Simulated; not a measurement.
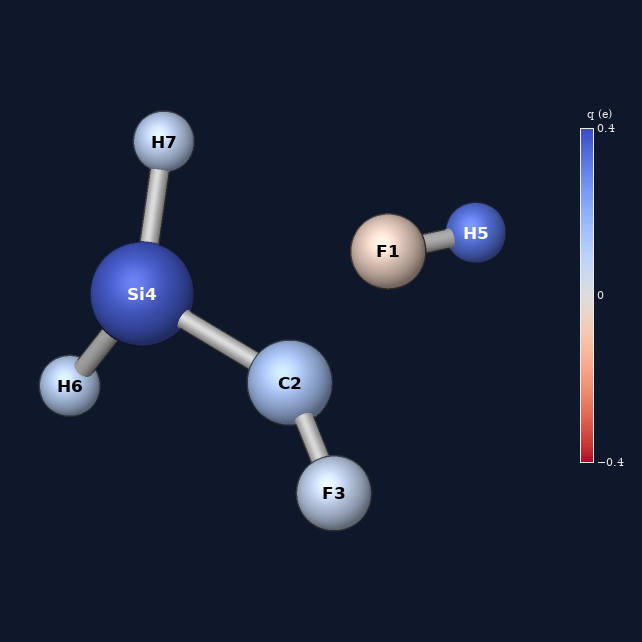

Atoms are coloured by their Mulliken charges. State: charge +1, singlet. The computed structure is the end point of a PBE-D4/def2-SVP optimisation. No frequency run is at hand to confirm it as a minimum. Method: RKS PBE-D4/def2-SVP.

Question: Which atom carries the highest charge (most positive or least negative)?

Answer: Si4 (0.37 e).

Question: And the lowest?

Answer: F1 (−0.06 e).

Give the Mulliken charges atom by atom.

```
atom  value (e)
  F1      −0.06
  C2       0.12
  F3       0.07
 Si4       0.37
  H5       0.33
  H6       0.09
  H7       0.08
```

Mulliken values depend strongly on the basis set and can even reverse the polarity of a bond.

The run behind this (7 atoms in its input) took 30 s (wall time) on 2 threads of Arm Neoverse V2. The host was shared, so the time is rough. The program was a development build.
